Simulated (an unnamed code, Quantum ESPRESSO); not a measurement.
Consider ordered AlRh, space group Pm-3m.

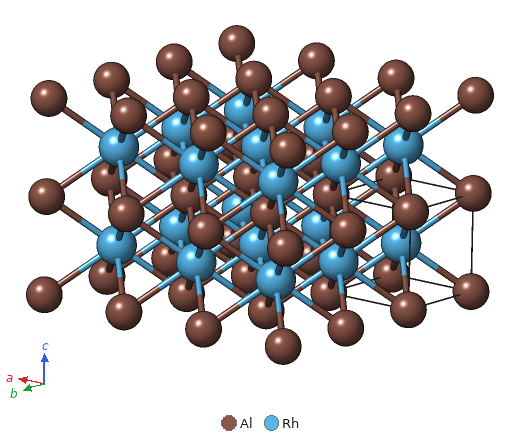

The structure (aluminium brown, rhodium blue). 3×3×2 cells are drawn. Some periodic images of atoms are drawn too.

```xyz
2
Lattice="2.9483 0.0000 0.0000 0.0000 2.9483 0.0000 0.0000 0.0000 2.9483" Properties=species:S:1:pos:R:3 pbc="T T T"
Al    0.0000    0.0000    0.0000
Rh    1.4742    1.4742    1.4742
```

Computed with the unnamed code: DFT LDA, scalar-relativistic, plane waves, PAW. Run with cutoff 420 eV, 6×6×6 k-mesh, cold occupations, smearing width 0.2 eV, 8×8×8 scattering mesh, electron occupations off, 2×2×2 q-mesh. The resistivity is not converged: the component that moves most changes by 40 % between the two finest meshes at 300 K. The structure is a hand-built model.

The structure was built from a prototype and need not be the compound's stable phase.

Give the Eliashberg function α²F against phonon energy at this level of theory.

λ = 2∫α²F(ω)/ω dω weights soft modes most: the lower half of the spectrum holds 66 % of the area but 81 % of λ. The coupling constant from the curve is λ = 0.11; modes below 20.3 meV give half. The most distinct maxima of the Eliashberg function α²F (α²F) lie at 19.2, 23.0 and 36.6 meV, the highest at 19.2 meV.

The Eliashberg function α²F has structure finer than the step of the table below, so its rows give means over 2 meV, whole bins alone (the curve runs from 0.194 to 49.4 meV). Peaks (meV: height): α²F 19.2: 0.187, 23.0: 0.137, 36.6: 0.0484; α²F tr 19.2: 0.128, 23.0: 0.154, 37.4: 0.0439, 44.4: 0.0632.

Table of Eliashberg function α²F by phonon energy; means over each step:

```
phonon energy (meV)      α²F   α²F tr
                  2        0        0
                  4   6.0e-5   1.8e-5
                  6   3.9e-4   1.7e-4
                  8  0.00163   7.8e-4
                 10  0.00426  0.00211
                 12  0.00886  0.00515
                 14   0.0149   0.0121
                 16   0.0241   0.0291
                 18   0.0900   0.0960
                 20    0.145    0.115
                 22   0.0984   0.0959
                 24   0.0392   0.0529
                 26  0.00229  0.00621
                 28   7.3e-5   2.6e-4
                 30        0        0
                 32   3.4e-5   4.0e-5
                 34  0.00549  0.00700
                 36   0.0272   0.0312
                 38   0.0344   0.0340
                 40   0.0266   0.0320
                 42   0.0320   0.0333
                 44   0.0408   0.0548
                 46   0.0283   0.0546
                 48   0.0133   0.0384
```

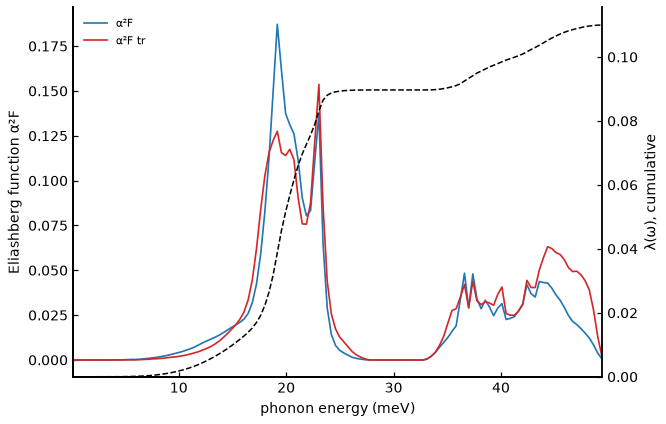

Eliashberg function α²F, plotted against phonon energy. The dashed line is the running λ.

Cost of the run (unnamed code, DFPT phonons and electron-phonon coupling, LDA, AlRh, 2 atoms, k-mesh 6×6×6, cutoff 420 eV, q-mesh 2×2×2, dense mesh 8×8×8): 12 s of wall time on 4 threads of Arm Neoverse V1, shared host.

[Logs are printed without paths, hosts, clocks, repeated set-up lines and the standing remarks that a program may print on its own settings, such as how far it seeks lower states.]

[Hosts, paths, dates, database ids (printed as entryN), source tags and the programs' standing remarks are cut or masked in the printed files.]

[This study's Quantum ESPRESSO runs used version 7.5.]
